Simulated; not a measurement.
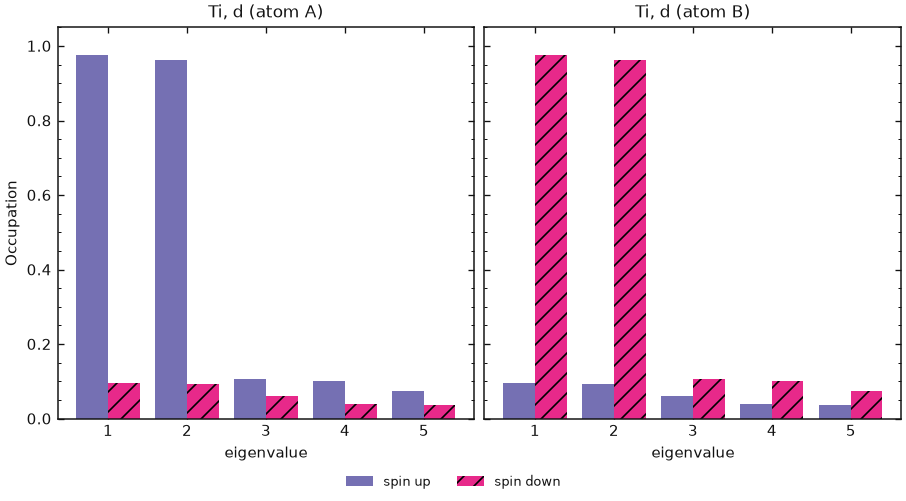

Describe the figure.

Eigenvalues of the local occupation matrix of the d shell, one panel for each unlike atom (Löwdin-orthogonalised atomic projectors). System: Ti$_{2}$SnO$_{4}$, space group Pbam, 14 atoms in the cell, a structure borrowed from another compound. Computed with an electronic-structure code: DFT with PBE, PAW plane waves, Ueff = 3.83 eV on Ti d, spin-polarised, 4×2×6 k mesh.

Counting eigenvalues over 0.6 as filled, Ti (atom A) has 2 filled d states (d²), 2 up and 0 down; the eigenvalues sum to 2.5; Ti (atom B) has 2 filled d states (d²), 0 up and 2 down; the eigenvalues sum to 2.5. The small eigenvalues come from mixing with neighbours' orbitals.

The structure was built from a prototype or by substitution, so it need not be a known phase. The atoms aren't at rest in this cell (largest force 3.3 eV/Å), so the relaxed material can differ. The cell is at 16 GPa in this functional.

The run behind this (14 atoms in its input) took 2.3 min (wall time) on 2 threads (processor not recorded). The program was a development build.
